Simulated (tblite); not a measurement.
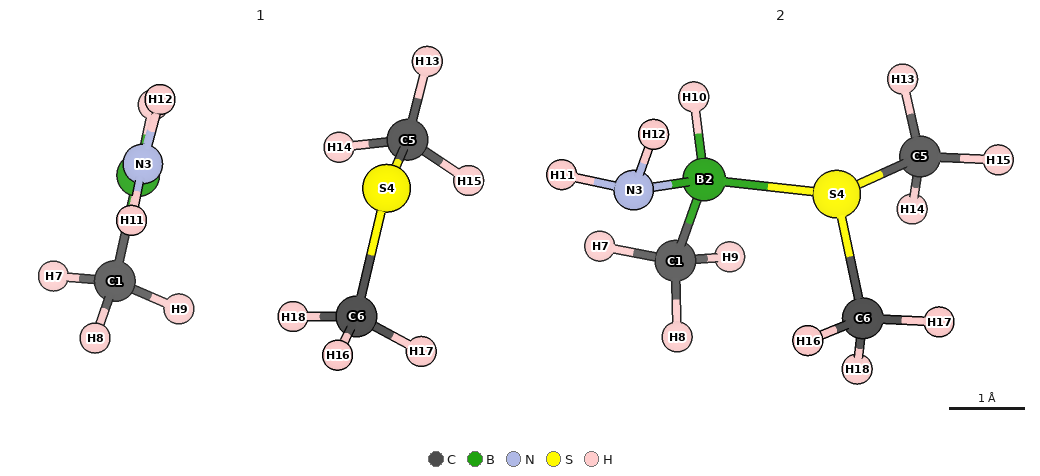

Two geometries of C$_{3}$H$_{12}$BNS, drawn at one scale. One is the start of a relaxation, the other its converged end. The picture is a ball-and-stick view, seen from a free direction.

Method: GFN2-xTB geometry optimisation, gas phase (tblite). 

> Which of the two is the end point?

Structure 1 is the relaxed one. After 172 geometry steps the energy has fallen by 34.1 kcal/mol. The largest moves after the best rigid fit, 1.42 Å, are those of H11 and H14. By element the largest moves are H 1.42 Å, S 1.37 Å, B 0.91 Å, N 0.74 Å, C 0.67 Å. Near-neighbour distances that change, for instance: B2–S4 1.862 → 3.992 Å, B2–N3 1.544 → 1.379 Å, S4–C6 1.770 → 1.814 Å, N3–H12 1.048 → 1.006 Å. Bonds break: B2–S4 (1.86 → 3.99 Å). Among the angles between lasting bonds that change: B2–N3–H12 107.2° → 124.2°, B2–N3–H11 108.0° → 123.7°, C5–S4–C6 110.6° → 98.4°.

Cost: the GFN2-xTB geometry optimisation behind this (18 atoms in its input) took 3 s of wall time on one thread of Intel Xeon at 2.5 GHz, with a peak memory of 0.18 GiB. The host was shared with other jobs.
